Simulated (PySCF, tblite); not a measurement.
# CH₁₂GeSSi₃: geometry, infrared bands and NMR shifts

What infrared bands and NMR shifts should CH₁₂GeSSi₃ (`[SiH3][CH2][GeH2][SiH2]S[SiH3]`) show?

The runs use tblite 0.8.0 and PySCF 2.14.0, with density-fitted response routines of our own; the level of theory stands in each step. All values are computed, except where a source is named. Atoms count from 0, in the outputs and in this text.

## Step 1: The molecule as given

18 atoms, charge 0, multiplicity 1; geometry from: force field or distance geometry start.

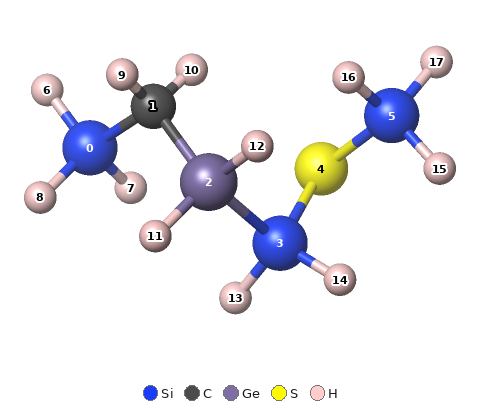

As it starts; silicon blue, carbon dark grey, germanium purple, sulfur yellow, hydrogen pink, atoms numbered.

## Step 2: Relaxing the molecule with GFN2-xTB

What the job is given:

```
{"job": {"kind": "relax", "xc": "GFN2-xTB", "basis": "xTB"}, "charge": 0, "multiplicity": 1}
Si    -2.486000     1.092100    -0.625500
C     -1.306900     0.869500     0.783900
Ge    -0.612400    -0.961100     0.799100
Si     0.612700    -1.327300    -1.135100
S      1.707400     0.435400    -1.652000
Si     3.032800     0.276300     0.018400
H     -3.027300     2.467700    -0.598800
H     -1.787800     0.876900    -1.893800
H     -3.594700     0.130300    -0.495300
H     -1.831800     1.060100     1.754800
H     -0.458900     1.572300     0.683200
H     -1.802300    -1.966200     0.872100
H      0.291900    -1.145000     2.039300
H     -0.310700    -1.657900    -2.222600
H      1.526400    -2.458500    -0.921600
H      3.684000    -1.041700     0.034400
H      2.287800     0.467600     1.274000
H      4.066900     1.315800    -0.076400
```

The run is started by

```console
$ OMP_NUM_THREADS=1 python probes_run.py task.json out
```

This one command runs all jobs of the session in turn.

The program printed:

```text
step      E/eV     max force
  0    -507.78519    1.484
  1    -507.85445    0.542
  2    -507.88291    0.402
  3    -507.90776    0.508
  4    -507.93259    0.340
  5    -507.94990    0.331
  6    -507.96264    0.309
  7    -507.97108    0.304
  8    -507.97891    0.212
  9    -507.98537    0.238
 10    -507.99007    0.177
 11    -507.99367    0.164
 12    -507.99695    0.133
 13    -507.99991    0.131
 14    -508.00235    0.120
 15    -508.00426    0.097
 16    -508.00589    0.114
 17    -508.00740    0.100
 18    -508.00895    0.112
 19    -508.01067    0.143
 20    -508.01266    0.170
 21    -508.01485    0.157
 22    -508.01688    0.107
 23    -508.01848    0.077
 24    -508.01983    0.083
 25    -508.02136    0.119
 26    -508.02311    0.129
 27    -508.02465    0.088
 28    -508.02565    0.059
 29    -508.02640    0.071
 30    -508.02722    0.114
 31    -508.02820    0.127
 32    -508.02915    0.091
 33    -508.02981    0.061
 34    -508.03022    0.040
 35    -508.03052    0.044
 36    -508.03077    0.040
 37    -508.03098    0.034
 38    -508.03118    0.033
 39    -508.03141    0.039
 40    -508.03166    0.036
 41    -508.03188    0.032
 42    -508.03204    0.031
 43    -508.03222    0.039
 44    -508.03243    0.045
 45    -508.03267    0.050
 46    -508.03288    0.041
 47    -508.03306    0.041
 48    -508.03325    0.042
 49    -508.03356    0.056
 50    -508.03396    0.061
 51    -508.03431    0.043
 52    -508.03447    0.019
 53    -508.03454    0.023
 54    -508.03462    0.026
 55    -508.03474    0.037
 56    -508.03487    0.033
 57    -508.03497    0.022
 58    -508.03502    0.017
 59    -508.03507    0.017
 60    -508.03515    0.027
 61    -508.03527    0.033
 62    -508.03541    0.031
 63    -508.03550    0.018
 64    -508.03554    0.016
 65    -508.03558    0.017
 66    -508.03564    0.023
 67    -508.03572    0.028
 68    -508.03581    0.026
 69    -508.03588    0.023
 70    -508.03593    0.017
 71    -508.03596    0.013
 72    -508.03599    0.011
 73    -508.03602    0.013
 74    -508.03606    0.017
 75    -508.03610    0.019
 76    -508.03615    0.015
 77    -508.03617    0.012
 78    -508.03619    0.010
 79    -508.03622    0.016
 80    -508.03627    0.029
 81    -508.03636    0.044
 82    -508.03652    0.052
 83    -508.03668    0.038
 84    -508.03677    0.016
 85    -508.03682    0.017
 86    -508.03688    0.026
 87    -508.03699    0.047
 88    -508.03720    0.065
 89    -508.03747    0.064
 90    -508.03768    0.038
 91    -508.03779    0.018
 92    -508.03784    0.019
 93    -508.03792    0.025
 94    -508.03807    0.036
 95    -508.03824    0.034
 96    -508.03835    0.018
 97    -508.03840    0.013
 98    -508.03842    0.013
 99    -508.03846    0.017
100    -508.03852    0.020
101    -508.03861    0.018
102    -508.03868    0.014
103    -508.03871    0.012
104    -508.03873    0.012
105    -508.03877    0.016
106    -508.03883    0.018
107    -508.03893    0.017
108    -508.03903    0.018
109    -508.03912    0.017
110    -508.03918    0.016
111    -508.03921    0.013
112    -508.03926    0.015
113    -508.03934    0.023
114    -508.03946    0.029
115    -508.03957    0.025
116    -508.03964    0.013
117    -508.03966    0.009
```

Hardware: 1 thread of Arm Neoverse N1, shared host.

Relaxation path: (not every step is listed)

| step | energy from step 0 (eV) | largest force (eV/Å) |
| --- | --- | --- |
| 0 | 0.0000 | 1.4843 |
| 1 | -0.0693 | 0.5417 |
| 2 | -0.0977 | 0.4022 |
| 3 | -0.1226 | 0.5078 |
| 4 | -0.1474 | 0.3396 |
| 5 | -0.1647 | 0.3308 |
| 6 | -0.1775 | 0.3087 |
| 7 | -0.1859 | 0.3036 |
| 8 | -0.1937 | 0.2117 |
| 18 | -0.2238 | 0.1118 |
| 28 | -0.2405 | 0.0594 |
| 38 | -0.2460 | 0.0331 |
| 48 | -0.2481 | 0.0420 |
| 58 | -0.2498 | 0.0171 |
| 68 | -0.2506 | 0.0258 |
| 78 | -0.2510 | 0.0102 |
| 88 | -0.2520 | 0.0646 |
| 98 | -0.2532 | 0.0131 |
| 108 | -0.2538 | 0.0181 |
| 112 | -0.2541 | 0.0152 |
| 113 | -0.2541 | 0.0226 |
| 114 | -0.2543 | 0.0290 |
| 115 | -0.2544 | 0.0254 |
| 116 | -0.2545 | 0.0129 |
| 117 | -0.2545 | 0.0093 |

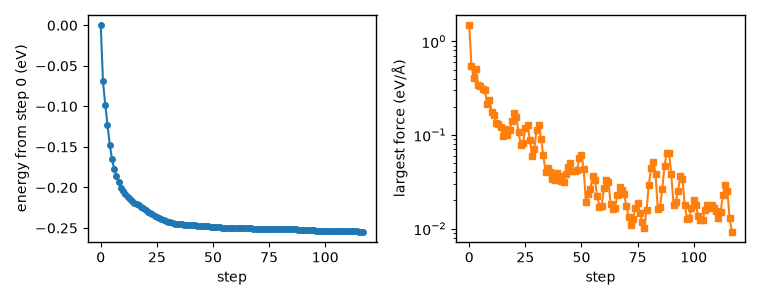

Energy and force, step by step.

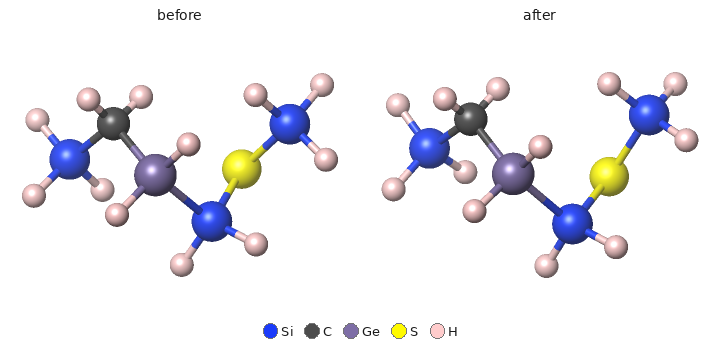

Before and after, at one scale.

Distances of close pairs at the start and the end, largest changes first:

| bond | before (Å) | after (Å) | change (Å) |
| --- | --- | --- | --- |
| Si0–C1 | 1.851 | 1.900 | +0.049 |
| Ge2–H11 | 1.559 | 1.513 | -0.046 |
| C1–H9 | 1.120 | 1.090 | -0.030 |
| Ge2–H12 | 1.546 | 1.522 | -0.024 |
| Ge2–Si3 | 2.319 | 2.340 | +0.022 |
| C1–Ge2 | 1.958 | 1.977 | +0.019 |
| Si5–H17 | 1.469 | 1.451 | -0.018 |
| Si3–S4 | 2.138 | 2.154 | +0.016 |

The final coordinates are the input of the step that follows.

## Step 3: Vibrational analysis with GFN2-xTB

What the job is given:

```
{"job": {"kind": "ir", "xc": "GFN2-xTB", "basis": "xTB"}, "charge": 0, "multiplicity": 1}
Si    -2.428528     1.253079    -0.611255
C     -1.354760     0.787068     0.885886
Ge    -0.661952    -1.061739     0.780439
Si     0.605331    -1.583254    -1.116548
S      1.843165     0.064562    -1.743619
Si     3.070317     0.430465    -0.030249
H     -2.938260     2.612928    -0.409196
H     -1.618074     1.185791    -1.828572
H     -3.551713     0.315114    -0.703471
H     -1.928964     0.901074     1.805341
H     -0.513587     1.478081     0.950864
H     -1.843543    -2.001615     0.876139
H      0.070667    -1.357836     2.081321
H     -0.201211    -1.823293    -2.306083
H      1.501705    -2.720078    -0.898846
H      3.792353    -0.797747     0.283608
H      2.211989     0.813363     1.088807
H      3.936306     1.510353    -0.466455
```

The program printed:

```text
mode    cm-1     km/mol
  1      20.5      0.56
  2      40.2      4.72
  3      47.2      0.29
  4      63.1      1.85
  5      83.0      0.14
  6     102.1      1.39
  7     120.5      0.38
  8     138.7      1.92
  9     168.1      3.42
 10     318.5     43.89
 11     348.9      9.63
 12     409.5      5.83
 13     476.7      6.30
 14     488.6     12.44
 15     492.0      8.12
 16     507.4    102.09
 17     531.5     39.20
 18     555.9     66.39
 19     574.9     42.43
 20     595.7     46.90
 21     601.6     86.92
 22     643.4    450.49
 23     688.7    343.70
 24     723.7    171.23
 25     749.0    196.98
 26     762.3     36.83
 27     768.4    206.41
 28     772.2    311.51
 29     775.9    122.86
 30     784.3     77.02
 31     787.6    115.61
 32     799.9    699.15
 33     875.0    207.42
 34     998.2      3.54
 35    1095.6     57.23
 36    1433.7      0.45
 37    1829.0    385.65
 38    1925.2    538.71
 39    2231.5    303.00
 40    2236.2    282.55
 41    2240.8    258.20
 42    2256.7    229.57
 43    2266.8    309.21
 44    2295.1    156.69
 45    2305.0    291.08
 46    2371.1    199.55
 47    2957.2     48.10
 48    2966.7     19.00
```

Which atoms move in the most intense modes:

| cm⁻¹ | km/mol | atoms |
| --- | --- | --- |
| 643 | 450.5 | C1 22 %, H12 21 %, H14 14 %, H13 10 % |
| 689 | 343.7 | H13 33 %, H14 17 %, H12 16 % |
| 772 | 311.5 | H13 21 %, H14 20 %, H16 12 % |
| 800 | 699.1 | H6 18 %, Si0 16 %, H8 16 %, H7 16 % |
| 1829 | 385.6 | H12 85 %, H11 14 % |
| 1925 | 538.7 | H11 85 %, H12 13 % |
| 2232 | 303.0 | H14 91 % |
| 2267 | 309.2 | H16 92 % |

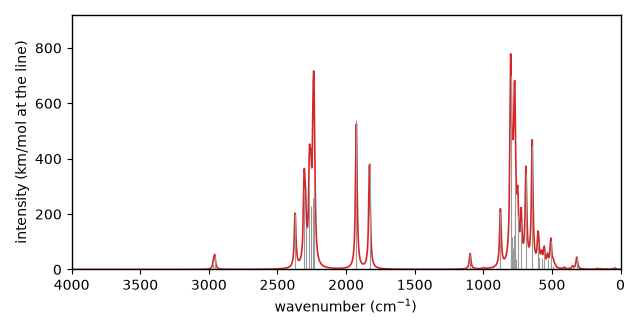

The infrared spectrum from these modes, unscaled. Lines are broadened to a width of 14 cm⁻¹ (Lorentzian).

## Step 4: Nuclear shieldings: PBE0/pcSseg-1

Same as in step 3 but for these lines:

```diff
@@ -1,2 +1,2 @@
-{"job": {"kind": "ir", "xc": "GFN2-xTB", "basis": "xTB"}, "charge": 0, "multiplicity": 1}
+{"job": {"kind": "nmr", "xc": "PBE0", "basis": "pcSseg-1"}, "charge": 0, "multiplicity": 1}
 Si    -2.428528     1.253079    -0.611255
```

Level: GIAO PBE0/pcSseg-1 NMR shielding, non-relativistic, gas phase.

The program printed:

```text
coarse grid: 67816 points
cycle   1  E = -3387.8616214229  dE = -5.985e-01  |g| = 9.111e-01  |ddm| = 3.908e+00
cycle   2  E = -3387.8151009148  dE =  4.652e-02  |g| = 9.599e-01  |ddm| = 1.202e+00
cycle   3  E = -3387.9350642117  dE = -1.200e-01  |g| = 1.121e-01  |ddm| = 8.213e-01
cycle   4  E = -3387.9379286829  dE = -2.864e-03  |g| = 3.904e-02  |ddm| = 1.531e-01
cycle   5  E = -3387.9382985933  dE = -3.699e-04  |g| = 6.840e-03  |ddm| = 4.086e-02
cycle   6  E = -3387.9383087003  dE = -1.011e-05  |g| = 1.427e-03  |ddm| = 9.355e-03
cycle   7  E = -3387.9383093546  dE = -6.543e-07  |g| = 4.557e-04  |ddm| = 2.965e-03
final grid: 136240 points
cycle   8  E = -3387.9382999146  dE = -6.912e-08  |g| = 5.999e-04  |ddm| = 2.926e-03
cycle   9  E = -3387.9382998599  dE =  5.477e-08  |g| = 7.497e-04  |ddm| = 1.824e-03
cycle  10  E = -3387.9383000140  dE = -1.542e-07  |g| = 3.746e-05  |ddm| = 9.822e-04
cycle  11  E = -3387.9383000143  dE = -3.274e-10  |g| = 1.104e-05  |ddm| = 4.806e-05
converged SCF energy = -3387.9383000143

GIAO shielding tensors (ppm)
atom      isotropic    diamagn.    paramagn.     s11        s22        s33       span
  0 Si     419.679     879.749    -460.070    394.151    398.988    465.897     71.746
  1 C      200.495     256.674     -56.180    193.685    198.918    208.881     15.196
  2 Ge    1591.075    2759.506   -1168.431   1498.270   1523.660   1751.296    253.026
  3 Si     398.562     880.226    -481.664    341.337    399.225    455.124    113.787
  4 S      853.619    1060.521    -206.902    813.701    869.200    877.957     64.256
  5 Si     406.989     880.202    -473.213    368.630    397.228    455.110     86.480
  6 H       27.470      28.531      -1.061     23.595     24.664     34.150     10.555
  7 H       27.586      29.832      -2.245     22.730     28.556     31.473      8.743
  8 H       27.813      29.282      -1.469     24.065     26.040     33.335      9.270
  9 H       31.672      30.835       0.837     25.335     28.413     41.268     15.933
 10 H       31.565      34.038      -2.473     25.634     29.837     39.223     13.589
 11 H       28.090      31.183      -3.093     21.352     22.853     40.065     18.713
 12 H       27.510      30.999      -3.489     21.360     21.984     39.186     17.826
 13 H       26.687      29.129      -2.442     22.503     24.951     32.609     10.106
 14 H       26.723      29.116      -2.394     21.780     25.276     33.112     11.332
 15 H       27.086      29.059      -1.974     23.442     24.559     33.255      9.813
 16 H       27.125      31.151      -4.026     22.070     28.142     31.164      9.095
 17 H       27.057      28.986      -1.929     23.066     24.335     33.771     10.705
```

Wall time 100 s (1 thread of Arm Neoverse N1, shared host); peak memory 0.96 GiB.

The references, computed at this level on geometries of the same kind, shield at (ppm): 1H TMS 31.72, 13C TMS 186.9, 29Si TMS 349.2, 33S CS2 504, 73Ge GeMe4 1331. Their shielding less the atom's gives the shift. The references are single molecules in the gas phase. Atoms listed in one row are averaged.

| atoms | environment | σ (ppm) | δ (ppm) |
| --- | --- | --- | --- |
| C1 | sp3 CH2 bonded to Ge and Si | 200.5 | -13.6 |
| H13, H14 | hydrogen on a silicon bonded to Ge, S | 26.70 | 5.01 |
| H15, H16, H17 | hydrogen on a silicon bonded to S | 27.09 | 4.63 |
| H6, H7, H8 | hydrogen on a silicon bonded to C | 27.62 | 4.09 |
| H11, H12 | hydrogen on a germanium bonded to C, Si | 27.80 | 3.92 |
| H9, H10 | hydrogen on an sp3 CH2 bonded to Ge and Si | 31.62 | 0.10 |
| Si3 | silicon bonded to Ge, S, 2 H | 398.6 | -49.4 |
| Si5 | silicon bonded to S, 3 H | 407.0 | -57.8 |
| Si0 | silicon bonded to C, 3 H | 419.7 | -70.5 |
| Ge2 | germanium bonded to C, Si, 2 H | 1591 | -260 |
| S4 | sulfur bonded to 2 Si | 854 | -350 |

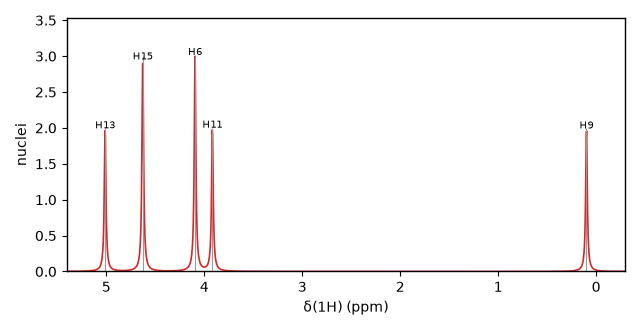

1H lines at the computed shifts, without couplings. Lines are broadened to a width of 0.02 ppm (Lorentzian).

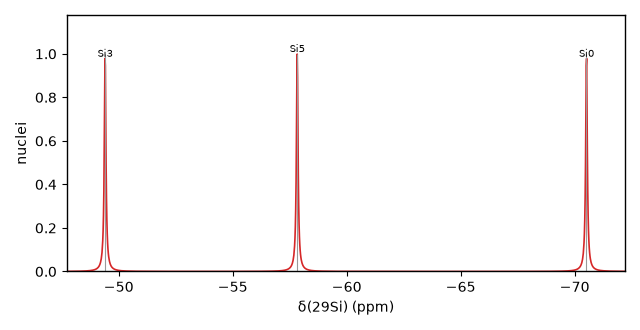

29Si lines at the computed shifts, without couplings. Lines are broadened to a width of 0.08 ppm (Lorentzian).

The run also stored atomic charges by several schemes (e):

| atoms | Mulliken | IAO | Hirshfeld | ESP fit |
| --- | --- | --- | --- | --- |
| Si0 | 0.50 | 0.60 | 0.30 | 0.37 |
| C1 | -0.77 | -0.76 | -0.23 | -0.47 |
| Ge2 | -0.06 | 0.33 | 0.23 | 0.20 |
| Si3 | 0.43 | 0.41 | 0.23 | 0.20 |
| S4 | -0.52 | -0.42 | -0.18 | -0.34 |
| Si5 | 0.46 | 0.55 | 0.30 | 0.36 |

ESP fit charges:

Si0 0.37; C1 -0.47; Ge2 0.20; Si3 0.20; S4 -0.34; Si5 0.36; H6 -0.10; H7 -0.08; H8 -0.09; H9 0.17; H10 0.14; H11 -0.06; H12 -0.07; H13 -0.01; H14 -0.04; H15 -0.07; H16 -0.06; H17 -0.04

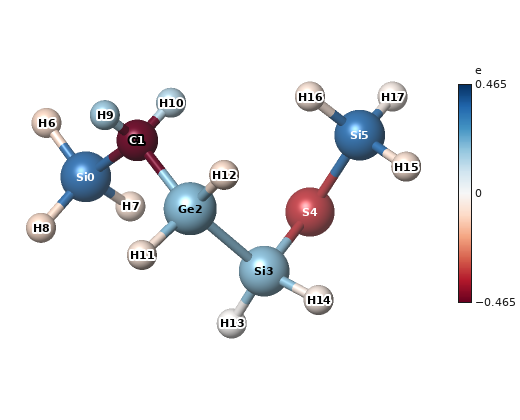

ESP fit charges, as colours on the atoms.

Mayer bond orders: Si0–C1 0.90, C1–Ge2 0.96, Ge2–Si3 0.88, Si3–S4 0.93, S4–Si5 0.95.

Orbitals, density, ELF and potential are computed afterwards from the orbital file.

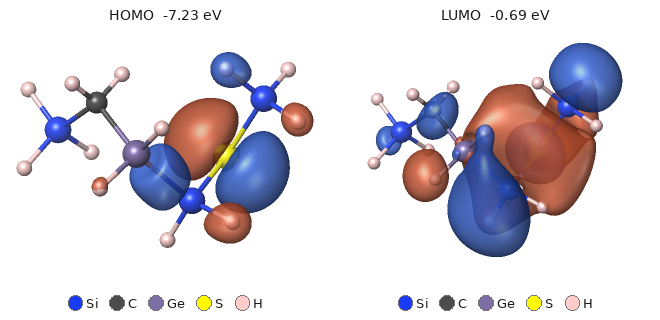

PBE0/pcSseg-1 orbitals near the gap, drawn at the value that encloses 70 % of each; the two colours are the two signs.

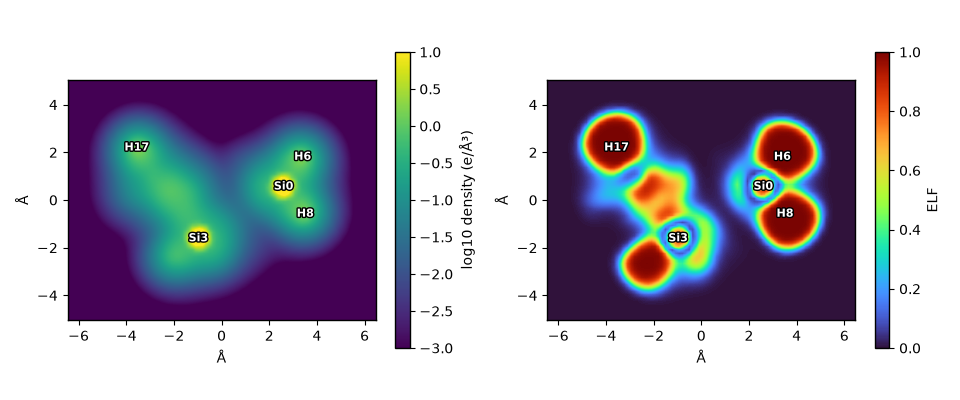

Density (left) and ELF (right) in a plane through or near 5 of the atoms.

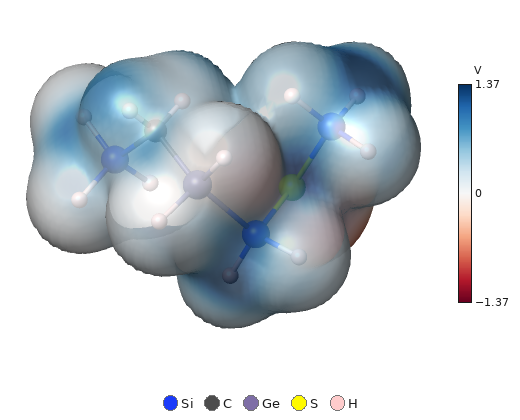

Electrostatic potential on the surface of density 0.002 e/bohr³; red is low, blue high. It runs from -0.88 V near S4 to 1.37 V near H15.

## Step 5: Summary of results

| quantity | value |
| --- | --- |
| strongest single infrared mode (GFN2-xTB) | 800 cm⁻¹, 699 km/mol |
| zero-point energy (GFN2-xTB) | 67.5 kcal/mol |
| 13C shifts against TMS (PBE0/pcSseg-1) | -13.6 ppm |
| 1H shifts against TMS (PBE0/pcSseg-1, means over atoms taken as alike) | 5.01, 4.63, 4.09, 3.92, 0.10 ppm |
| 29Si shifts against TMS (PBE0/pcSseg-1) | -49.4, -57.8, -70.5 ppm |
| 73Ge shifts against GeMe4 (PBE0/pcSseg-1) | -260 ppm |
| 33S shifts against CS2 (PBE0/pcSseg-1) | -350 ppm |
| surface potential, least and greatest | -0.88 V and 1.37 V |

In words: The optimisation took 117 steps and gained 0.254 eV; among the close pairs (by a distance rule), Si0–C1 changed most, from 1.851 to 1.900 Å. All 48 modes are real, so the xTB geometry is a minimum. The strongest single mode, at 800 cm⁻¹, has its largest shares on H6, Si0, H8 and H7 (the list is cut at 4 atoms). Unscaled tight-binding wavenumbers are off by several per cent, some by more. Its intensities can rank the bands wrongly. At PBE0/pcSseg-1: The largest span, 253 ppm, is at Ge2, where the paramagnetic term is -1168 ppm. At PBE0/pcSseg-1, counted by nearest atom on the grid, the HOMO lies on S4 69 %, the LUMO on Si3 18 %; S4 14 %. Spin-orbit coupling is left out, which matters for shieldings and couplings at and beside the heavy atoms.
